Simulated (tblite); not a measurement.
## C$_{3}$H$_{8}$AlN: geometry relaxation

System: C$_{3}$H$_{8}$AlN.
Method: GFN2-xTB, R-SCC (tblite 0.8.0).

The geometry comes from this level: GFN2-xTB.

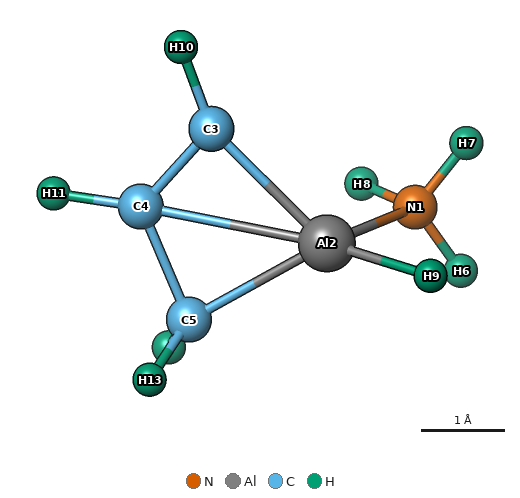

Figure 1. The starting structure (ball-and-stick view, seen at a tilt; atoms are numbered from 1 in the order of the input). Sticks mark near contacts.

Input (calc.py):
```python
# GFN2-xTB geometry optimisation
import json
import numpy as np
from tblite.interface import Calculator
from tblite.interface import symbols_to_numbers
from scipy.optimize import minimize

symbols = list(map(str, np.loadtxt("input.xyz", skiprows=2, usecols=0, dtype=str, ndmin=1)))
numbers = np.array(symbols_to_numbers(symbols))
positions = np.loadtxt("input.xyz", skiprows=2, usecols=(1, 2, 3), ndmin=2) / 0.52917721

xtb = Calculator("GFN2-xTB", numbers, positions, charge=0, uhf=0)
xtb.set("verbosity", 0)
xtb.set("accuracy", 0.01)
last, frames, energies, grads = [None], [], [], []

def fun(x):
    xtb.update(x.reshape(-1, 3))
    last[0] = xtb.singlepoint(last[0])
    return float(last[0].get('energy')), last[0].get('gradient').ravel()

def show(x):
    e, g = fun(x)
    frames.append(x.reshape(-1, 3).tolist())
    energies.append(e)
    grads.append(g.reshape(-1, 3).tolist())
    print(f"{len(energies) - 1:4d} {e:16.9f} {np.abs(g).max():12.3e} {np.linalg.norm(g):12.3e}")

print("step      energy/Eh       max grad     grad norm")
show(positions.ravel())
opt = minimize(fun, positions.ravel(), jac=True, method="BFGS", callback=show, options={"gtol": 3e-05, "maxiter": 500})
print("converged:", opt.success, "-", opt.message)
fun(opt.x)
result = last[0]
final = opt.x.reshape(-1, 3)
print("final geometry (angstrom)")
for s, p in zip(symbols, final * 0.529177210903):
    print(f"{s:<2} {p[0]:12.6f} {p[1]:12.6f} {p[2]:12.6f}")
print(f"total energy: {result.get('energy') * 27.211386:.8f} eV")
eps = np.atleast_2d(result.get("orbital-energies")) * 27.211386
occ = np.atleast_2d(result.get("orbital-occupations"))
filled = occ.sum(axis=0) if eps.shape[0] == 1 else occ[0]
homo = np.nonzero(filled > 0.5)[0].max()
print("  MO   occupation   energy/eV")
for i in range(max(0, homo - 4), min(eps.shape[1], homo + 5)):
    print(f"{i + 1:4d} {filled[i]:10.4f} {eps[0, i]:12.4f}")
mu = result.get("dipole") * 2.541746
print(f"|mu|: {np.linalg.norm(mu):.4f} D, components " + " ".join(f"{c:.4f}" for c in mu))
q = result.get("charges")
print("Charges:", " ".join(f"{s}{i + 1}={c:+.4f}" for i, (s, c) in enumerate(zip(symbols, q))))
out = {k: np.asarray(result.get(k)).tolist() for k in ("energy", "gradient", "charges", "dipole", "orbital-energies", "orbital-occupations")}
out.update(symbols=symbols, positions=(positions * 0.529177210903).tolist(), final=final.tolist(), frames=frames, step_energies=energies, grads=grads, success=bool(opt.success))
json.dump(out, open("results.json", "w"))
```

File input.xyz:
```
13
start geometry
N     -1.927870     0.285960     0.471320
Al     0.111260     0.490360     0.870180
C      0.879410    -1.291890     0.474220
C      1.343410    -0.755670    -0.671130
C      1.013950     0.706640    -0.912330
H     -2.414710     1.167440     0.332490
H     -2.364940    -0.202930     1.248230
H     -2.038810    -0.281320    -0.364790
H     -0.105310     1.382410     2.129020
H      1.108370    -2.327180     0.711100
H      1.920550    -1.293670    -1.419120
H      0.530460     0.834890    -1.889600
H      1.944240     1.284960    -0.979580
```

Run on 1 thread of AMD EPYC (Zen 4), 64 GiB of memory available, shared host.

Command:
```bash
python calc.py
```

Log:
```
step      energy/Eh       max grad     grad norm
   0    -14.413396991    2.784e-04    6.980e-04
   1    -14.413397362    1.931e-04    4.231e-04
   2    -14.413397655    1.418e-04    2.968e-04
   3    -14.413397764    1.202e-04    2.765e-04
   4    -14.413397909    6.912e-05    2.103e-04
   5    -14.413397973    6.262e-05    1.886e-04
   6    -14.413398043    9.226e-05    2.104e-04
   7    -14.413398141    1.309e-04    2.593e-04
   8    -14.413398272    1.277e-04    2.899e-04
   9    -14.413398410    9.279e-05    2.775e-04
  10    -14.413398538    9.783e-05    2.625e-04
  11    -14.413398668    9.107e-05    2.790e-04
  12    -14.413398817    1.315e-04    3.058e-04
  13    -14.413398979    1.245e-04    3.049e-04
  14    -14.413399130    1.039e-04    2.744e-04
  15    -14.413399254    8.616e-05    2.438e-04
  16    -14.413399351    8.366e-05    2.171e-04
  17    -14.413399422    7.319e-05    1.830e-04
  18    -14.413399472    9.365e-05    1.551e-04
  19    -14.413399513    7.635e-05    1.486e-04
  20    -14.413399553    7.025e-05    1.527e-04
  21    -14.413399593    5.624e-05    1.479e-04
  22    -14.413399628    6.324e-05    1.305e-04
  23    -14.413399655    7.094e-05    1.128e-04
  24    -14.413399675    5.184e-05    1.002e-04
  25    -14.413399691    3.209e-05    9.113e-05
  26    -14.413399705    3.299e-05    8.977e-05
  27    -14.413399721    3.102e-05    9.882e-05
  28    -14.413399740    3.450e-05    1.102e-04
  29    -14.413399762    3.401e-05    1.100e-04
  30    -14.413399781    4.313e-05    9.985e-05
  31    -14.413399798    4.918e-05    9.727e-05
  32    -14.413399816    4.617e-05    1.046e-04
  33    -14.413399836    3.753e-05    1.053e-04
  34    -14.413399852    3.544e-05    8.729e-05
  35    -14.413399863    2.080e-05    6.955e-05
converged: True - Optimization terminated successfully.
final geometry (angstrom)
N     -1.928222     0.283137     0.472943
Al     0.111663     0.491669     0.870231
C      0.880542    -1.290752     0.475624
C      1.341045    -0.756108    -0.671781
C      1.012468     0.706260    -0.912963
H     -2.411794     1.167239     0.337306
H     -2.369913    -0.209688     1.245054
H     -2.036306    -0.278767    -0.367371
H     -0.103092     1.388587     2.126219
H      1.110501    -2.326041     0.712722
H      1.914814    -1.295207    -1.421557
H      0.534589     0.836892    -1.892473
H      1.943715     1.282779    -0.973946
total energy: -392.20858724 eV
  MO   occupation   energy/eV
  10     2.0000     -11.1858
  11     2.0000     -10.8640
  12     2.0000      -9.6687
  13     2.0000      -9.2088
  14     2.0000      -9.1872
  15     0.0000      -4.8016
  16     0.0000      -3.6491
  17     0.0000      -3.4511
  18     0.0000      -2.8849
|mu|: 5.5543 D, components -5.4130 -0.3001 -1.2080
Charges: N1=-0.3060 Al2=+0.2544 C3=-0.1772 C4=-0.0234 C5=-0.1794 H6=+0.2052 H7=+0.2047 H8=+0.2069 H9=-0.2004 H10=-0.0000 H11=-0.0074 H12=+0.0104 H13=+0.0121
```

Trajectory as extended XYZ (Å, eV, eV/Å), 8 of the 36 frames kept, from step=0 to step=35:
```
13
Properties=species:S:1:pos:R:3:forces:R:3 step=0 energy=-392.20851
N    -1.9279    0.2860    0.4713    0.0016  -0.0041  -0.0014
Al    0.1113    0.4904    0.8702    0.0077   0.0030  -0.0074
C     0.8794   -1.2919    0.4742    0.0002   0.0109  -0.0019
C     1.3434   -0.7557   -0.6711    0.0016   0.0006   0.0051
C     1.0139    0.7066   -0.9123    0.0046   0.0073   0.0011
H    -2.4147    1.1674    0.3325   -0.0022   0.0136  -0.0004
H    -2.3649   -0.2029    1.2482   -0.0052  -0.0083   0.0083
H    -2.0388   -0.2813   -0.3648    0.0011  -0.0052  -0.0074
H    -0.1053    1.3824    2.1290    0.0012   0.0023   0.0015
H     1.1084   -2.3272    0.7111    0.0018  -0.0065  -0.0008
H     1.9205   -1.2937   -1.4191   -0.0015  -0.0001  -0.0016
H     0.5305    0.8349   -1.8896    0.0027   0.0009   0.0004
H     1.9442    1.2850   -0.9796   -0.0137  -0.0143   0.0044
13
Properties=species:S:1:pos:R:3:forces:R:3 step=5 energy=-392.20854
N    -1.9284    0.2857    0.4713    0.0018  -0.0014   0.0004
Al    0.1117    0.4909    0.8698   -0.0027  -0.0005   0.0027
C     0.8796   -1.2916    0.4744    0.0007   0.0015   0.0018
C     1.3436   -0.7555   -0.6709   -0.0024  -0.0018  -0.0010
C     1.0136    0.7067   -0.9123    0.0010  -0.0005  -0.0011
H    -2.4145    1.1680    0.3326    0.0012  -0.0016   0.0012
H    -2.3653   -0.2035    1.2484   -0.0024  -0.0011  -0.0024
H    -2.0387   -0.2816   -0.3652   -0.0011   0.0011   0.0005
H    -0.1051    1.3827    2.1290    0.0021   0.0020  -0.0008
H     1.1084   -2.3273    0.7109    0.0010   0.0006  -0.0001
H     1.9203   -1.2936   -1.4192   -0.0013   0.0009  -0.0005
H     0.5307    0.8350   -1.8897   -0.0001   0.0006  -0.0032
H     1.9438    1.2840   -0.9791    0.0022   0.0001   0.0025
13
Properties=species:S:1:pos:R:3:forces:R:3 step=10 energy=-392.20855
N    -1.9284    0.2849    0.4715   -0.0006  -0.0008   0.0007
Al    0.1115    0.4913    0.8700    0.0028  -0.0025  -0.0033
C     0.8802   -1.2910    0.4751   -0.0021  -0.0032  -0.0043
C     1.3427   -0.7556   -0.6710    0.0000   0.0024  -0.0011
C     1.0132    0.7065   -0.9127   -0.0024   0.0022   0.0023
H    -2.4135    1.1678    0.3333    0.0009  -0.0011   0.0011
H    -2.3666   -0.2046    1.2476   -0.0015  -0.0008  -0.0004
H    -2.0390   -0.2814   -0.3655    0.0009   0.0012  -0.0009
H    -0.1039    1.3839    2.1288    0.0002   0.0021  -0.0005
H     1.1090   -2.3269    0.7107    0.0017   0.0012   0.0045
H     1.9194   -1.2934   -1.4196   -0.0030  -0.0029   0.0002
H     0.5314    0.8355   -1.8907    0.0050   0.0005   0.0029
H     1.9442    1.2831   -0.9776   -0.0021   0.0016  -0.0012
13
Properties=species:S:1:pos:R:3:forces:R:3 step=15 energy=-392.20857
N    -1.9285    0.2836    0.4720   -0.0001   0.0002   0.0003
Al    0.1116    0.4913    0.8701   -0.0016   0.0012   0.0030
C     0.8802   -1.2910    0.4751   -0.0019   0.0016   0.0031
C     1.3417   -0.7555   -0.6715    0.0012  -0.0030   0.0017
C     1.0126    0.7068   -0.9127    0.0044  -0.0024  -0.0019
H    -2.4121    1.1674    0.3346   -0.0005   0.0031   0.0008
H    -2.3689   -0.2064    1.2465   -0.0002  -0.0022   0.0016
H    -2.0391   -0.2808   -0.3663    0.0024  -0.0006  -0.0016
H    -0.1023    1.3860    2.1280   -0.0005  -0.0012  -0.0036
H     1.1102   -2.3262    0.7119    0.0003  -0.0013   0.0004
H     1.9173   -1.2939   -1.4202   -0.0002  -0.0013  -0.0035
H     0.5334    0.8363   -1.8916   -0.0021   0.0024  -0.0016
H     1.9441    1.2825   -0.9758   -0.0011   0.0037   0.0013
13
Properties=species:S:1:pos:R:3:forces:R:3 step=20 energy=-392.20858
N    -1.9286    0.2832    0.4723   -0.0007   0.0003   0.0003
Al    0.1115    0.4913    0.8701   -0.0001   0.0011  -0.0016
C     0.8801   -1.2909    0.4754    0.0036  -0.0008  -0.0014
C     1.3415   -0.7558   -0.6715    0.0008   0.0001  -0.0016
C     1.0127    0.7065   -0.9129   -0.0022   0.0001   0.0013
H    -2.4115    1.1675    0.3353    0.0002  -0.0019   0.0011
H    -2.3698   -0.2075    1.2461    0.0009   0.0003  -0.0020
H    -2.0387   -0.2806   -0.3667    0.0016   0.0020   0.0017
H    -0.1019    1.3868    2.1272   -0.0013   0.0003  -0.0007
H     1.1106   -2.3260    0.7125   -0.0018   0.0001   0.0001
H     1.9163   -1.2944   -1.4209   -0.0011  -0.0009   0.0015
H     0.5340    0.8370   -1.8920   -0.0002  -0.0008   0.0006
H     1.9439    1.2830   -0.9749    0.0004   0.0000   0.0009
13
Properties=species:S:1:pos:R:3:forces:R:3 step=25 energy=-392.20859
N    -1.9286    0.2831    0.4725    0.0011   0.0003   0.0003
Al    0.1115    0.4914    0.8699    0.0012  -0.0012   0.0011
C     0.8806   -1.2908    0.4755   -0.0016   0.0007   0.0007
C     1.3414   -0.7559   -0.6717   -0.0004   0.0003   0.0006
C     1.0126    0.7065   -0.9129    0.0003   0.0001  -0.0006
H    -2.4113    1.1674    0.3359   -0.0011   0.0003   0.0005
H    -2.3702   -0.2082    1.2457    0.0002  -0.0008   0.0006
H    -2.0381   -0.2801   -0.3668    0.0009   0.0005  -0.0012
H    -0.1020    1.3873    2.1266   -0.0013   0.0009   0.0003
H     1.1105   -2.3260    0.7128    0.0002   0.0005  -0.0008
H     1.9157   -1.2950   -1.4212    0.0005   0.0000  -0.0009
H     0.5342    0.8371   -1.8921    0.0004  -0.0006  -0.0003
H     1.9437    1.2832   -0.9742   -0.0003  -0.0009  -0.0004
13
Properties=species:S:1:pos:R:3:forces:R:3 step=30 energy=-392.20859
N    -1.9284    0.2831    0.4728   -0.0008   0.0001  -0.0003
Al    0.1117    0.4913    0.8702   -0.0017   0.0022  -0.0007
C     0.8806   -1.2907    0.4756    0.0003  -0.0014  -0.0008
C     1.3413   -0.7560   -0.6718   -0.0007  -0.0005  -0.0002
C     1.0125    0.7064   -0.9129    0.0005  -0.0006   0.0002
H    -2.4116    1.1673    0.3366    0.0001  -0.0001   0.0006
H    -2.3702   -0.2088    1.2455    0.0011  -0.0009  -0.0009
H    -2.0372   -0.2794   -0.3671    0.0006   0.0005   0.0003
H    -0.1026    1.3879    2.1263    0.0001   0.0005   0.0010
H     1.1104   -2.3259    0.7127    0.0006  -0.0014   0.0006
H     1.9153   -1.2952   -1.4215   -0.0009   0.0013   0.0012
H     0.5344    0.8370   -1.8923   -0.0001   0.0001   0.0000
H     1.9436    1.2830   -0.9739    0.0008   0.0001  -0.0010
13
Properties=species:S:1:pos:R:3:forces:R:3 step=35 energy=-392.20859
N    -1.9282    0.2831    0.4729    0.0003   0.0000  -0.0003
Al    0.1117    0.4917    0.8702    0.0004  -0.0007  -0.0005
C     0.8805   -1.2908    0.4756   -0.0008   0.0008   0.0010
C     1.3411   -0.7561   -0.6718    0.0000   0.0002   0.0007
C     1.0125    0.7063   -0.9130   -0.0005   0.0011   0.0003
H    -2.4118    1.1672    0.3373   -0.0004  -0.0002   0.0004
H    -2.3699   -0.2097    1.2450    0.0006  -0.0008  -0.0006
H    -2.0363   -0.2788   -0.3674   -0.0002   0.0002  -0.0005
H    -0.1031    1.3886    2.1262    0.0010  -0.0007  -0.0005
H     1.1105   -2.3260    0.7127   -0.0006   0.0010   0.0002
H     1.9148   -1.2952   -1.4216    0.0003  -0.0008  -0.0002
H     0.5346    0.8369   -1.8925   -0.0005   0.0004   0.0004
H     1.9437    1.2828   -0.9739    0.0005  -0.0005  -0.0006
```

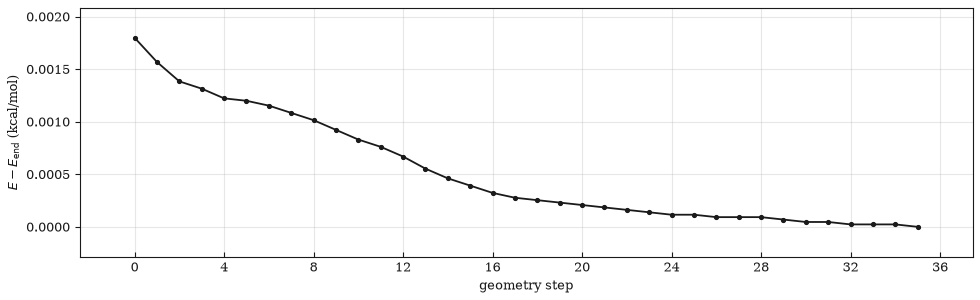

Figure 2. Progress of the relaxation, step by step (steps are counted from 0). The largest move after the best rigid fit is that of H7, 0.009 Å. By element the largest moves are H 0.009 Å, N 0.003 Å, C 0.002 Å, Al 0.001 Å. Over 35 geometry steps the energy falls by next to nothing (0.0 kcal/mol). The largest force component goes from 0.014 to 0.0011 eV/Å. (Atoms are counted from 1 in the order of the input.)

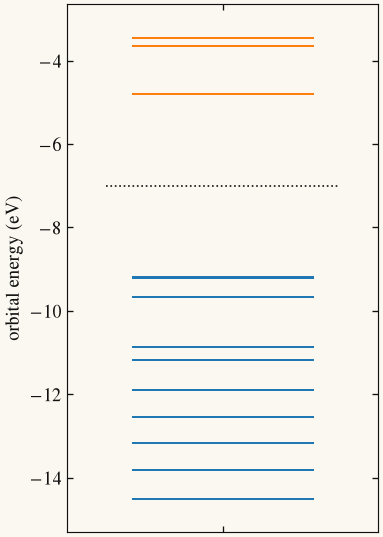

Figure 3. Orbital energies near the frontier; the dotted line parts filled from empty levels, and levels within 0.02 eV of each other stand side by side. Highest filled −9.19 eV, lowest empty −4.80 eV, 4.39 eV apart.

Results in brief:

- outcome: converged
- total energy: −14.413400 hartree
- basis functions: 33
- largest force: 0.001 eV/Å
- HOMO: −9.19 eV
- LUMO: −4.80 eV
- dipole moment: 5.55 D
- wall time: 0.61 s
- peak memory: 0.083 GiB
